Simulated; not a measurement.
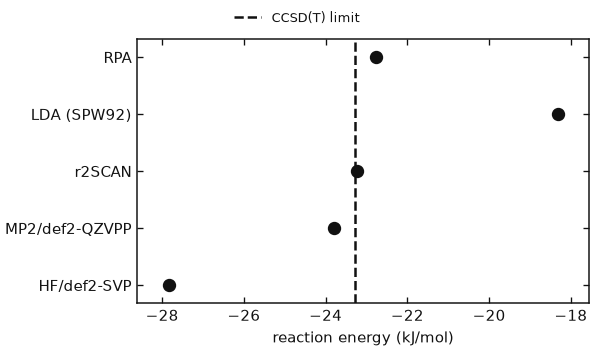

Electronic reaction energy of GeHSCl₃ ([SH][Ge]([Cl])([Cl])[Cl]) + HBr (Br) → GeBrCl₃ ([Cl][Ge]([Cl])([Cl])[Br]) + H₂S (S) (SMILES in brackets) at several levels (functionals in def2-TZVPP unless a basis is named), isolated molecules at PBE0-D4 triple-zeta geometries, minima by their frequencies, no zero-point or thermal terms. The line is frozen-core CCSD(T) at the basis limit (MP2 extrapolated from triple and quadruple zeta, plus CCSD(T) less MP2 in a smaller set). RPA holds a correlation term that converges slowly with the basis, so part of the distance to the limit is basis error. The distance of MP2/def2-QZVPP and HF/def2-SVP to the limit includes basis error.

Question: Which level comes closest to the line (CCSD(T) limit), and which misses most?

Answer: Closest r2SCAN (−23.2 kJ/mol), against −23.3 kJ/mol; farthest LDA (SPW92) (−18.3 kJ/mol).

Question: Give the values.

Answer:
```
         level  kJ/mol  less CCSD(T) limit
           RPA   −22.8                 0.5
   LDA (SPW92)   −18.3                 5.0
        r2SCAN   −23.2                 0.1
MP2/def2-QZVPP   −23.8                −0.5
   HF/def2-SVP   −27.8                −4.6
 CCSD(T) limit   −23.3                 0.0
```

Note: no scalar relativity up to krypton; outer-core shells are correlated without core-valence functions, which makes the correlated values less sure.
